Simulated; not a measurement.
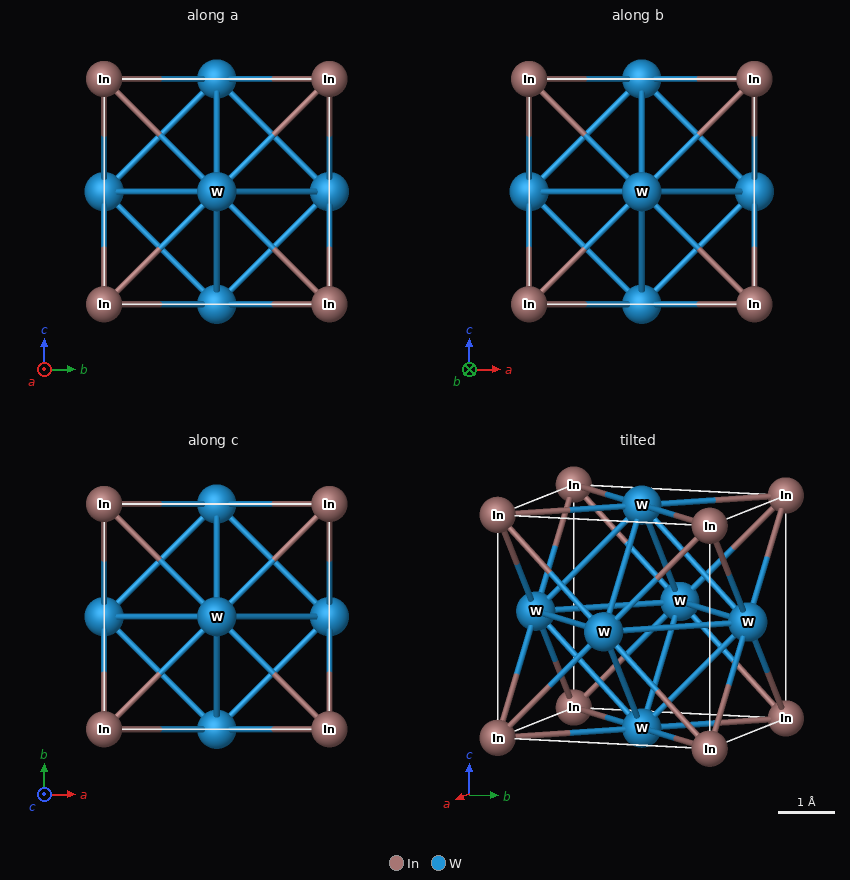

Structure drawing (ball-and-stick), viewed along the a axis, along the b axis, along the c axis and slightly off an axis. The conventional unit cell is outlined; an atom on or near a face, edge or corner is repeated at each equivalent position.

Lattice parameters: a = 4.084 Å, b = 4.084 Å, c = 4.084 Å, α = 90.00°, β = 90.00°, γ = 90.00°.

Convert the drawing into a table of Wyckoff sites.

Answer. Space group Pm-3m (No. 221).
| atom | site | x | y | z |
| --- | --- | --- | --- | --- |
| In | 1a | 0.0000 | 0.0000 | 0.0000 |
| W | 3c | 0.0000 | 0.5000 | 0.5000 |

Origin of the cell: a structure type filled with these elements by a generator (whether the compound takes this form wasn't checked). A relaxation with the program, DFT PBE, scalar-relativistic, plane waves, PAW gave the geometry drawn.

Timing: the PBE cell relaxation behind this (4 atoms in its input) took 78 s on one thread of Intel Xeon 6975P-C (Granite Rapids), with a peak memory of 0.66 GiB. The host was shared with other jobs. The program was a development build.
